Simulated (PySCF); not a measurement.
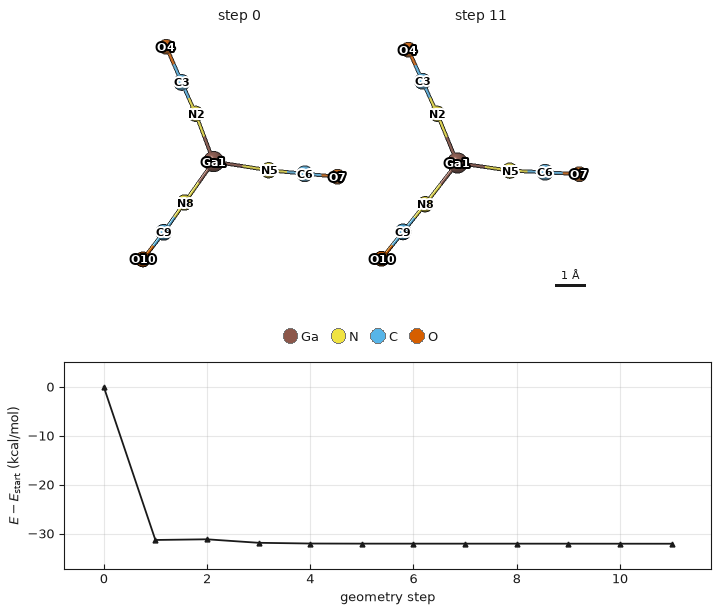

First and last geometry of a relaxation of GaC3N3O3, with the history of the run. The picture is a ball-and-stick view, seen face on.

The start comes from GFN2-xTB. Its atoms were then displaced at random by about 0.03 Å.

Level of theory: PBE0-D3(BJ)/def2-SVP geometry optimisation, gas phase in PySCF 2.14.0, density-fitted response routines. 

### Read the history and describe the run.

It converged. Over 11 geometry steps the energy falls by 32.1 kcal/mol. The largest moves after the best rigid fit, 0.11 Å, are those of Ga1 and O4. Largest moves by element: Ga 0.11 Å, O 0.10 Å, C 0.07 Å, N 0.06 Å. Among the contacts that change: C3–O4 1.310 → 1.166 Å, Ga1–N5 1.879 → 1.790 Å, Ga1–N2 1.718 → 1.790 Å, C6–O7 1.113 → 1.166 Å. Among the angles between lasting bonds that change: N8–C9–O10 174.3° → 179.7°, N2–Ga1–N8 124.2° → 120.2°, N5–Ga1–N8 116.9° → 120.2°.

The PBE0-D3(BJ)/def2-SVP geometry optimisation behind this (10 atoms in its input) took 2.3 min of wall time on one thread of Arm Neoverse V2, with a peak memory of 0.61 GiB. The host was shared with other jobs, which can slow a run.
